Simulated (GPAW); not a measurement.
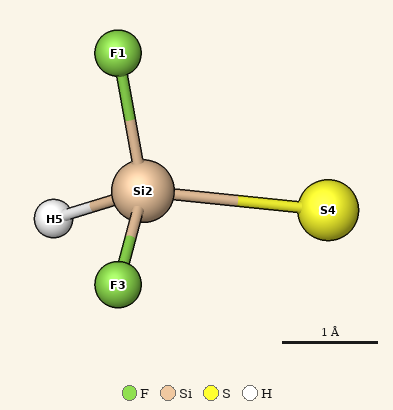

Figure 1. The structure (ball-and-stick view, seen at a tilt; atoms are numbered from 1 in the order of the input).

## Run report: SiHSF2, property calculation

System: SiHSF2, multiplicity 2, SMILES F[SiH](F)[S].
Method: PBE/dzp, UKS, scalar-relativistic datasets (GPAW 26.7.0).

The geometry comes from this level: PBE0-D4/def2-TZVP.

**Input file (molecule_sp.py)**
```python
import numpy as np
from ase import Atoms
from ase.units import Debye
from gpaw import GPAW

system = Atoms(['F', 'Si', 'F', 'S', 'H'],
    positions=[[ -0.294700,  -0.440200,   1.515400],
               [  0.087400,   0.010000,   0.046800],
               [  0.080600,   1.592500,   0.075600],
               [ -1.256200,  -0.752800,  -1.380300],
               [  1.432800,  -0.483300,  -0.298900]])
system.center(vacuum=4.5)
system.set_initial_magnetic_moments([0.25, 0.25, 0.25, 0.25, 0.0])

dft = GPAW(mode='lcao',
           basis='dzp',
           h=0.18,
           xc='PBE',
           occupations={'name': 'fermi-dirac', 'width': 0.0, 'fixmagmom': True},
           maxiter=150,
           symmetry='off',
           txt='-')
system.calc = dft

energy = system.get_potential_energy()
print(f'Energy                  {energy:.5f} eV')
forces = system.get_forces()
print('Forces (eV/Ang)')
for symbol, f in zip(system.symbols, forces):
    print(f'{symbol:2} {f[0]:9.4f} {f[1]:9.4f} {f[2]:9.4f}')
dipole = system.get_dipole_moment() / Debye
print(f'Dipole: {np.linalg.norm(dipole):.3f} D')
print('Moments:', system.get_magnetic_moments().round(3))
```

Launched with:
```bash
python3 -u molecule_sp.py | tee molecule_sp.out
```

**Output**
```
__  _  _
 | _ |_)|_||  |
 |__||  | ||/\| - 26.7.0

units:  Angstrom and eV
cores:  1
OpenMP: False

Versions:
  Python: 3.12.14
  ASE:    3.29.0
  Numpy:  2.5.5
  Scipy:  1.18.1
  Libxc:  7.0.0

Input parameters:
  mode=LCAO(),
  basis={'default': 'dzp'},
  h=0.18,
  maxiter=150,
  occupations=Occupations(name='fermi-dirac', width=0.0, fixmagmom=True),
  symmetry=Symmetry(point_group=False, time_reversal=False),
  xc=XC(name='PBE')
        .----------------------------.
       /|                            |
      / |                            |
     /  |                            |
    /   |                            |
   /    |                            |
  /     |                            |
 *      |                            |
 |      |                            |
 |      |                            |
 |      |         F F                |
 |      |          Si                |
 |      |             H              |
 |      |                            |
 |      |      S                     |
 |      .----------------------------.
 |     /                            /
 |    /                            /
 |   /                            /
 |  /                            /
 | /                            /
 |/                            /
 *----------------------------*

Atoms  # Å, Bohr magnetons
|   | symbol |        x |        y |        z |    initial magnetic moments |
|---|--------|----------|----------|----------|-----------------------------|
| 0 |      F | 5.461500 | 4.812600 | 7.395700 | ( 0.0000,  0.0000,  0.2500) |
| 1 |     Si | 5.843600 | 5.262800 | 5.927100 | ( 0.0000,  0.0000,  0.2500) |
| 2 |      F | 5.836800 | 6.845300 | 5.955900 | ( 0.0000,  0.0000,  0.2500) |
| 3 |      S | 4.500000 | 4.500000 | 4.500000 | ( 0.0000,  0.0000,  0.2500) |
| 4 |      H | 7.189000 | 4.769500 | 5.581400 | ( 0.0000,  0.0000,  0.0000) |

Unit cell  # Å
| periodic |         x |         y |         z |   lengths |    angles |
|----------|-----------|-----------|-----------|-----------|-----------|
|       no | 11.689000 |  0.000000 |  0.000000 | 11.689000 | 90.000000 |
|       no |  0.000000 | 11.345300 |  0.000000 | 11.345300 | 90.000000 |
|       no |  0.000000 |  0.000000 | 11.895700 | 11.895700 | 90.000000 |

Number of symmetries: 1
Symmetry operations  # r_c * U_cc + t_c -> r_c
|   | kind |            matrix            |
|---|------|------------------------------|
| 0 |  E   |  1, 0, 0,  0, 1, 0,  0, 0, 1 |

BZ-sampling:
  Number of BZ points: 1
  Number of IBZ points: 1

  Monkhorst-Pack size: [1, 1, 1]
  Monkhorst-Pack shift: [0, 0, 0]

K-points  # in reciprocal-cell coordinates
|   |                                coordinates |     weight |
|---|--------------------------------------------|------------|
| 0 | (  0.00000000,   0.00000000,   0.00000000) | 1.00000000 |

basis functions: 57
Spin-components: 2 (collinear spins)
Bands:           17
Projectors:      23
Spin-degeneracy: 1
Datatype:        <class 'float'>

  Storage: CPU
  Wave functions: 15_504 bytes (15_504 per core)

Parallelization:
  kpt:    1
  domain: 1
  band:   1

Density:
  Valence electrons: 25.0
  Components: 2
  Grid points: [64 64 68]
  Charge: 0.0  # |e|

Potential:
  Grid points: [64 64 68]

species:
  F:
    name:    Fluorine
    Z:       9.0
    valence: 7
    core:    2
    charge:  0.0  # [|e|]
    file:    F.PBE.gz
    compensation charges:
      type: gauss
      rc: 0.20  # [Å]
      lmax: 2
    cutoffs:
      filter: 1.14  # [Å]
      core: 0.74  # [Å]
    projectors
    | kind |    occ | energy [eV] | rcut [Å] |
    |------|--------|-------------|----------|
    |   2s |  2.000 |     -29.898 |    0.635 |
    |   2p |  5.000 |     -11.110 |    0.635 |
    |    s |        |      -2.687 |    0.635 |
    |    p |        |      16.102 |    0.635 |
    |    d |        |       0.000 |    0.635 |

    LCAO basis set for F:
      Name: dzp
      File: F.dzp.basis.gz
      Number of radial functions: 5
      Number of spherical harmonics: 13
        l=0, rc=3.8594 Bohr: 2s-sz confined orbital
        l=1, rc=4.8750 Bohr: 2p-sz confined orbital
        l=0, rc=2.0156 Bohr: 2s-dz split-valence wave
        l=1, rc=2.6094 Bohr: 2p-dz split-valence wave
        l=2, rc=4.8750 Bohr: d-type Gaussian polarization
      Number of RI-basis functions 0

  Si:
    name:    Silicon
    Z:       14.0
    valence: 4
    core:    10
    charge:  0.0  # [|e|]
    file:    Si.PBE.gz
    compensation charges:
      type: gauss
      rc: 0.33  # [Å]
      lmax: 2
    cutoffs:
      filter: 1.86  # [Å]
      core: 2.06  # [Å]
    projectors
    | kind |    occ | energy [eV] | rcut [Å] |
    |------|--------|-------------|----------|
    |   3s |  2.000 |     -10.812 |    1.058 |
    |   3p |  2.000 |      -4.081 |    1.058 |
    |    s |        |      16.399 |    1.058 |
    |    p |        |      23.130 |    1.058 |
    |    d |        |       0.000 |    1.058 |

    LCAO basis set for Si:
      Name: dzp
      File: Si.dzp.basis.gz
      Number of radial functions: 5
      Number of spherical harmonics: 13
        l=0, rc=6.8594 Bohr: 3s-sz confined orbital
        l=1, rc=9.0625 Bohr: 3p-sz confined orbital
        l=0, rc=3.8906 Bohr: 3s-dz split-valence wave
        l=1, rc=5.2344 Bohr: 3p-dz split-valence wave
        l=2, rc=9.0625 Bohr: d-type Gaussian polarization
      Number of RI-basis functions 0

  S:
    name:    Sulfur
    Z:       16.0
    valence: 6
    core:    10
    charge:  0.0  # [|e|]
    file:    S.PBE.gz
    compensation charges:
      type: gauss
      rc: 0.24  # [Å]
      lmax: 2
    cutoffs:
      filter: 1.77  # [Å]
      core: 1.66  # [Å]
    projectors
    | kind |    occ | energy [eV] | rcut [Å] |
    |------|--------|-------------|----------|
    |   3s |  2.000 |     -17.254 |    0.974 |
    |   3p |  4.000 |      -7.008 |    0.979 |
    |    s |        |       9.957 |    0.974 |
    |    p |        |      20.203 |    0.979 |
    |    d |        |       0.000 |    0.900 |

    LCAO basis set for S:
      Name: dzp
      File: S.dzp.basis.gz
      Number of radial functions: 5
      Number of spherical harmonics: 13
        l=0, rc=5.5156 Bohr: 3s-sz confined orbital
        l=1, rc=6.9375 Bohr: 3p-sz confined orbital
        l=0, rc=3.0469 Bohr: 3s-dz split-valence wave
        l=1, rc=3.9375 Bohr: 3p-dz split-valence wave
        l=2, rc=6.9375 Bohr: d-type Gaussian polarization
      Number of RI-basis functions 0

  H:
    name:    Hydrogen
    Z:       1.0
    valence: 1
    core:    0
    charge:  0.0  # [|e|]
    file:    H.PBE.gz
    compensation charges:
      type: gauss
      rc: 0.15  # [Å]
      lmax: 2
    cutoffs:
      filter: 0.85  # [Å]
      core: 0.53  # [Å]
    projectors
    | kind |    occ | energy [eV] | rcut [Å] |
    |------|--------|-------------|----------|
    |   1s |  1.000 |      -6.494 |    0.476 |
    |    s |        |      20.717 |    0.476 |
    |    p |        |       0.000 |    0.476 |

    LCAO basis set for H:
      Name: dzp
      File: H.dzp.basis.gz
      Number of radial functions: 3
      Number of spherical harmonics: 5
        l=0, rc=6.4219 Bohr: 1s-sz confined orbital
        l=0, rc=3.6094 Bohr: 1s-dz split-valence wave
        l=1, rc=6.4219 Bohr: p-type Gaussian polarization
      Number of RI-basis functions 0

Reference energy: -24184.615881  # eV

eigensolver:
  <gpaw.new.lcao.eigensolver.LCAOEigensolver object at 0x7f4639f68b00>
density mixing:
  MSR1-Mixer
  Pratt-step length: 0.05
  Maximum mixing coefficient: 0.75
  Old densities: 10
  SVD Regularization: 0.005
  Good broyden scale: 1.0
  Trust region scale: 1.0
  Backstep threshold: 4.0
  History deletion threshold: 6.0
  Fourier metric: weight=20.0, sigma=0.015

occupation numbers:
  Fixed magnetic moment: 1.000
  # Zero width

FastPoissonSolver using
    Stencil: 6*3+1=19 point O(h^6) finite-difference Laplacian
    FFT axes: []
    FST axes: [np.int64(0), np.int64(1), np.int64(2)]

xc functional:
  name: PBE with 2 nearest neighbor stencil
interpolation: tri-quintic # 5. degree polynomial

        .----------------------------.
       /|                            |
      / |                            |
     /  |                            |
    /   |                            |
   /    |                            |
  /     |                            |
 *      |                            |
 |      |                            |
 |      |                            |
 |      |         F F                |
 |      |          Si                |
 |      |             H              |
 |      |                            |
 |      |      S                     |
 |      .----------------------------.
 |     /                            /
 |    /                            /
 |   /                            /
 |  /                            /
 | /                            /
 |/                            /
 *----------------------------*

Atoms  # Å, Bohr magnetons
|   | symbol |        x |        y |        z |    initial magnetic moments |
|---|--------|----------|----------|----------|-----------------------------|
| 0 |      F | 5.461500 | 4.812600 | 7.395700 | ( 0.0000,  0.0000,  0.2500) |
| 1 |     Si | 5.843600 | 5.262800 | 5.927100 | ( 0.0000,  0.0000,  0.2500) |
| 2 |      F | 5.836800 | 6.845300 | 5.955900 | ( 0.0000,  0.0000,  0.2500) |
| 3 |      S | 4.500000 | 4.500000 | 4.500000 | ( 0.0000,  0.0000,  0.2500) |
| 4 |      H | 7.189000 | 4.769500 | 5.581400 | ( 0.0000,  0.0000,  0.0000) |

Unit cell  # Å
| periodic |         x |         y |         z |   lengths |    angles |
|----------|-----------|-----------|-----------|-----------|-----------|
|       no | 11.689000 |  0.000000 |  0.000000 | 11.689000 | 90.000000 |
|       no |  0.000000 | 11.345300 |  0.000000 | 11.345300 | 90.000000 |
|       no |  0.000000 |  0.000000 | 11.895700 | 11.895700 | 90.000000 |

Number of symmetries: 1
Symmetry operations  # r_c * U_cc + t_c -> r_c
|   | kind |            matrix            |
|---|------|------------------------------|
| 0 |  E   |  1, 0, 0,  0, 1, 0,  0, 0, 1 |

BZ-sampling:
  Number of BZ points: 1
  Number of IBZ points: 1

  Monkhorst-Pack size: [1, 1, 1]
  Monkhorst-Pack shift: [0, 0, 0]

K-points  # in reciprocal-cell coordinates
|   |                                coordinates |     weight |
|---|--------------------------------------------|------------|
| 0 | (  0.00000000,   0.00000000,   0.00000000) | 1.00000000 |

basis functions: 57
Spin-components: 2 (collinear spins)
Bands:           17
Projectors:      23
Spin-degeneracy: 1
Datatype:        <class 'float'>

  Storage: CPU
  Wave functions: 15_504 bytes (15_504 per core)

Parallelization:
  kpt:    1
  domain: 1
  band:   1

Density:
  Valence electrons: 25.0
  Components: 2
  Grid points: [64 64 68]
  Charge: 0.0  # |e|

Potential:
  Grid points: [64 64 68]

species:
  F:
    name:    Fluorine
    Z:       9.0
    valence: 7
    core:    2
    charge:  0.0  # [|e|]
    file:    F.PBE.gz
    compensation charges:
      type: gauss
      rc: 0.20  # [Å]
      lmax: 2
    cutoffs:
      filter: 1.14  # [Å]
      core: 0.74  # [Å]
    projectors
    | kind |    occ | energy [eV] | rcut [Å] |
    |------|--------|-------------|----------|
    |   2s |  2.000 |     -29.898 |    0.635 |
    |   2p |  5.000 |     -11.110 |    0.635 |
    |    s |        |      -2.687 |    0.635 |
    |    p |        |      16.102 |    0.635 |
    |    d |        |       0.000 |    0.635 |

    LCAO basis set for F:
      Name: dzp
      File: F.dzp.basis.gz
      Number of radial functions: 5
      Number of spherical harmonics: 13
        l=0, rc=3.8594 Bohr: 2s-sz confined orbital
        l=1, rc=4.8750 Bohr: 2p-sz confined orbital
        l=0, rc=2.0156 Bohr: 2s-dz split-valence wave
        l=1, rc=2.6094 Bohr: 2p-dz split-valence wave
        l=2, rc=4.8750 Bohr: d-type Gaussian polarization
      Number of RI-basis functions 0

  Si:
    name:    Silicon
    Z:       14.0
    valence: 4
    core:    10
    charge:  0.0  # [|e|]
    file:    Si.PBE.gz
    compensation charges:
      type: gauss
      rc: 0.33  # [Å]
      lmax: 2
    cutoffs:
      filter: 1.86  # [Å]
      core: 2.06  # [Å]
    projectors
    | kind |    occ | energy [eV] | rcut [Å] |
    |------|--------|-------------|----------|
    |   3s |  2.000 |     -10.812 |    1.058 |
    |   3p |  2.000 |      -4.081 |    1.058 |
    |    s |        |      16.399 |    1.058 |
    |    p |        |      23.130 |    1.058 |
    |    d |        |       0.000 |    1.058 |

    LCAO basis set for Si:
      Name: dzp
      File: Si.dzp.basis.gz
      Number of radial functions: 5
      Number of spherical harmonics: 13
        l=0, rc=6.8594 Bohr: 3s-sz confined orbital
        l=1, rc=9.0625 Bohr: 3p-sz confined orbital
        l=0, rc=3.8906 Bohr: 3s-dz split-valence wave
        l=1, rc=5.2344 Bohr: 3p-dz split-valence wave
        l=2, rc=9.0625 Bohr: d-type Gaussian polarization
      Number of RI-basis functions 0

  S:
    name:    Sulfur
    Z:       16.0
    valence: 6
    core:    10
    charge:  0.0  # [|e|]
    file:    S.PBE.gz
    compensation charges:
      type: gauss
      rc: 0.24  # [Å]
      lmax: 2
    cutoffs:
      filter: 1.77  # [Å]
      core: 1.66  # [Å]
    projectors
    | kind |    occ | energy [eV] | rcut [Å] |
    |------|--------|-------------|----------|
    |   3s |  2.000 |     -17.254 |    0.974 |
    |   3p |  4.000 |      -7.008 |    0.979 |
    |    s |        |       9.957 |    0.974 |
    |    p |        |      20.203 |    0.979 |
    |    d |        |       0.000 |    0.900 |

    LCAO basis set for S:
      Name: dzp
      File: S.dzp.basis.gz
      Number of radial functions: 5
      Number of spherical harmonics: 13
        l=0, rc=5.5156 Bohr: 3s-sz confined orbital
        l=1, rc=6.9375 Bohr: 3p-sz confined orbital
        l=0, rc=3.0469 Bohr: 3s-dz split-valence wave
        l=1, rc=3.9375 Bohr: 3p-dz split-valence wave
        l=2, rc=6.9375 Bohr: d-type Gaussian polarization
      Number of RI-basis functions 0

  H:
    name:    Hydrogen
    Z:       1.0
    valence: 1
    core:    0
    charge:  0.0  # [|e|]
    file:    H.PBE.gz
    compensation charges:
      type: gauss
      rc: 0.15  # [Å]
      lmax: 2
    cutoffs:
      filter: 0.85  # [Å]
      core: 0.53  # [Å]
    projectors
    | kind |    occ | energy [eV] | rcut [Å] |
    |------|--------|-------------|----------|
    |   1s |  1.000 |      -6.494 |    0.476 |
    |    s |        |      20.717 |    0.476 |
    |    p |        |       0.000 |    0.476 |

    LCAO basis set for H:
      Name: dzp
      File: H.dzp.basis.gz
      Number of radial functions: 3
      Number of spherical harmonics: 5
        l=0, rc=6.4219 Bohr: 1s-sz confined orbital
        l=0, rc=3.6094 Bohr: 1s-dz split-valence wave
        l=1, rc=6.4219 Bohr: p-type Gaussian polarization
      Number of RI-basis functions 0

Reference energy: -24184.615881  # eV

eigensolver:
  <gpaw.new.lcao.eigensolver.LCAOEigensolver object at 0x7f4639e63a40>
density mixing:
  MSR1-Mixer
  Pratt-step length: 0.05
  Maximum mixing coefficient: 0.75
  Old densities: 10
  SVD Regularization: 0.005
  Good broyden scale: 1.0
  Trust region scale: 1.0
  Backstep threshold: 4.0
  History deletion threshold: 6.0
  Fourier metric: weight=20.0, sigma=0.015

occupation numbers:
  Fixed magnetic moment: 1.000
  # Zero width

FastPoissonSolver using
    Stencil: 6*3+1=19 point O(h^6) finite-difference Laplacian
    FFT axes: []
    FST axes: [np.int64(0), np.int64(1), np.int64(2)]

xc functional:
  name: PBE with 2 nearest neighbor stencil
interpolation: tri-quintic # 5. degree polynomial

Initialization done in: 28.845 s

convergence criteria:
- Maximum [total energy] change in last 3 cyles: 0.0005 eV / valence electron
- Maximum integral of absolute [dens]ity change: 0.0001 electrons / valence electron
- Maximum integral of absolute [eigenst]ate change: 4e-08 eV^2 / valence electron
maximum number of iterations: 150

SCF iterations
|iter     |     time |      energy | eigst |  dens |  magmom |
|---------|----------|-------------|-------|-------|---------|
|iter:   1| 00:00:29 |  -21.435125 |      c|       |  +0.9988|
|iter:   2| 00:00:35 |  -21.254985 |      c| -0.78 |  +0.9989|
|iter:   3| 00:00:40 |  -20.788642 |      c| -0.81 |  +0.9996|
|iter:   4| 00:00:45 |  -20.836383 |      c| -1.35 |  +0.9999|
|iter:   5| 00:00:51 |  -20.844068 |      c| -1.78 |  +1.0000|
|iter:   6| 00:00:56 |  -20.844959c|      c| -2.43 |  +1.0000|
|iter:   7| 00:01:01 |  -20.845070c|      c| -2.91 |  +1.0000|
|iter:   8| 00:01:06 |  -20.845078c|      c| -3.46 |  +1.0000|
|iter:   9| 00:01:12 |  -20.845078c|      c| -4.04c|  +1.0000|

Converged in 9 steps
SCF loop duration: 42.423 s (4.714 s/step)
Energy contributions relative to reference atoms: (reference = -24184.615881)

Energy contributions:
  Kinetic:          33.872605
  Coulomb:         -30.807692
  Zero:              0.399929
  External:          0.000000
  Xc:              -24.309919
  Entropy:           0.000000
  Spinorbit:         0.000000
  ----------------------------
  Free energy:     -20.845078
  Extrapolated:    -20.845078

dipole moment: (0.095445, -0.133672, -0.163912)  # |e|*Ang

Total magnetic moment: (0.000000, 0.000000, 1.000008)

Local magnetic moments
|        x |        y |         z |
|----------|----------|-----------|
| 0.000000 | 0.000000 |  0.002220 |  # F    0
| 0.000000 | 0.000000 | -0.000453 |  # Si   1
| 0.000000 | 0.000000 |  0.002217 |  # F    2
| 0.000000 | 0.000000 |  0.465436 |  # S    3
| 0.000000 | 0.000000 |  0.010826 |  # H    4

Fermi levels: -2.941, -6.344
Eigenvalues  # (at kpt = [0.000, 0.000, 0.000])
| band index |      eig [eV] | occ [0-1] |      eig [eV] | occ [0-1] |
|------------|---------------|-----------|---------------|-----------|
|          0 |       -30.305 |     1.000 |       -30.299 |     1.000 |
|        ... |               |           |               |           |
|          5 |       -11.623 |     1.000 |       -11.563 |     1.000 |
|          6 |       -11.153 |     1.000 |       -11.087 |     1.000 |
|          7 |       -10.225 |     1.000 |       -10.221 |     1.000 |
|          8 |        -9.947 |     1.000 |        -9.877 |     1.000 |
|          9 |        -9.882 |     1.000 |        -9.818 |     1.000 |
|         10 |        -8.376 |     1.000 |        -8.113 |     1.000 |
|         11 |        -7.915 |     1.000 |        -6.518 |     1.000 |
|         12 |        -6.868 |     1.000 |        -6.171 |     0.000 |
|         13 |         0.289 |     0.000 |         0.317 |     0.000 |
|         14 |         0.328 |     0.000 |         0.573 |     0.000 |
|         15 |         0.808 |     0.000 |         1.036 |     0.000 |
|         16 |         2.263 |     0.000 |         2.439 |     0.000 |

Gap: 6.459 eV
Transition (v -> c):
  (s=1, k=0, n=12, [0.00, 0.00, 0.00]) -> (s=0, k=0, n=13, [0.00, 0.00, 0.00])
No difference between direct/indirect transitions
vacuum-level: 0.000  # V
Energy                  -20.84508 eV

Forces  # eV/Ang
|        x |        y |        z |
|----------|----------|----------|
| -0.39000 | -0.49214 |  1.73435 |  # F    0
|  0.15707 | -0.89684 | -1.24611 |  # Si   1
|  0.02547 |  1.83752 |  0.02001 |  # F    2
| -0.22494 | -0.18188 | -0.33006 |  # S    3
|  0.40227 | -0.18515 | -0.14576 |  # H    4

Force computation time: 1.056  # s
Forces (eV/Ang)
F    -0.3900   -0.4921    1.7343
Si    0.1571   -0.8968   -1.2461
F     0.0255    1.8375    0.0200
S    -0.2249   -0.1819   -0.3301
H     0.4023   -0.1852   -0.1458
Dipole: 1.115 D
Moments: [ 0.002 -0.     0.002  0.465  0.011]
```

**Key numbers**

```json
{"quantity": "outcome", "value": "converged"}
{"quantity": "energy relative to the program's reference atoms", "value": "−20.8451 eV"}
{"quantity": "basis functions", "value": "57"}
{"quantity": "largest force", "value": "1.845 eV/Å"}
{"quantity": "dipole moment", "value": "1.11 D"}
{"quantity": "hardware", "value": "1 thread of AMD EPYC (Zen 3), 189 GiB of memory available, shared host"}
{"quantity": "wall time", "value": "75 s"}
{"quantity": "peak memory", "value": "1 GiB"}
```
